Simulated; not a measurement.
```xyz
11

C    -1.3855    1.9688   -0.1739
O    -1.1325    0.6892    0.3575
In    0.4675   -0.3536   -0.1082
C     1.1568   -2.2652    0.4829
F     1.4923    0.7524   -1.3679
H    -0.6075    2.3158   -0.8631
H    -1.4664    2.6982    0.6409
H    -2.3393    1.9627   -0.7148
H     1.2011   -2.3157    1.5700
H     2.1463   -2.4273    0.0595
H     0.4672   -3.0252    0.1172
```

Geometry: PBE0-D4/def2-TZVP; core potentials replace the inner electrons of In.

Theory: RKS PBE0-D4/def2-TZVPP.

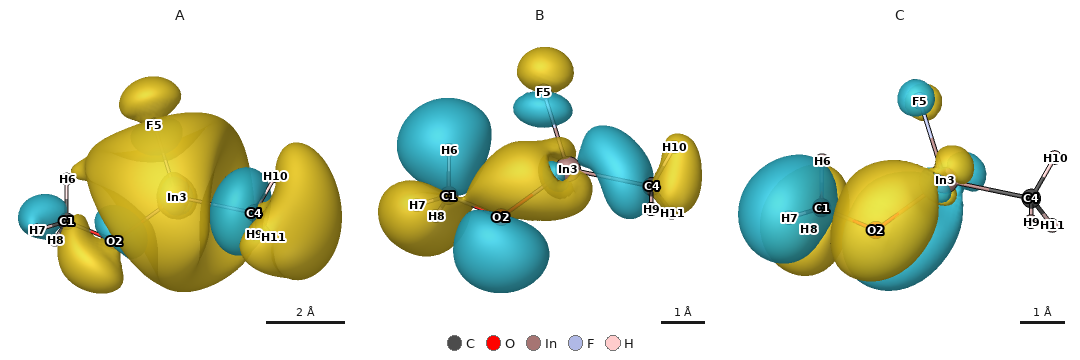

C$_{2}$H$_{6}$FInO (SMILES C[O][In]([CH3])[F]). Three frontier orbitals at ±0.05 Å⁻³ᐟ² (yellow and cyan are the two phases), in no order.

Which picture is the HOMO−1, the HOMO and the LUMO?

Answer. B is the HOMO−1 (−7.85 eV). It lies mainly on O2 (about 55 %), C1 (about 15 %), H6 (about 10 %) and In3 (about 10 %). C is the HOMO (−7.53 eV). Its weight (Hirshfeld) is mainly on O2 (about 60 %), C1 (about 15 %), In3 (about 10 %), H8 (about 5 %) and H7 (about 5 %). A is the LUMO (−1.22 eV). It lies mainly on In3 (about 50 %), C4 (about 20 %), O2 (about 10 %) and F5 (about 5 %).

What is the HOMO–LUMO gap?

Answer. 6.31 eV between the orbital energies.

The PBE0-D4/def2-TZVPP single point behind this (11 atoms in its input) took 3.1 s (wall time) on 4 threads of Arm Neoverse V2. Command: `dft run in.yaml --threads 4 --pin off --events-out ev --progress --plain --max-ram 10444MiB`. The host was shared with other jobs. The program was a development build.
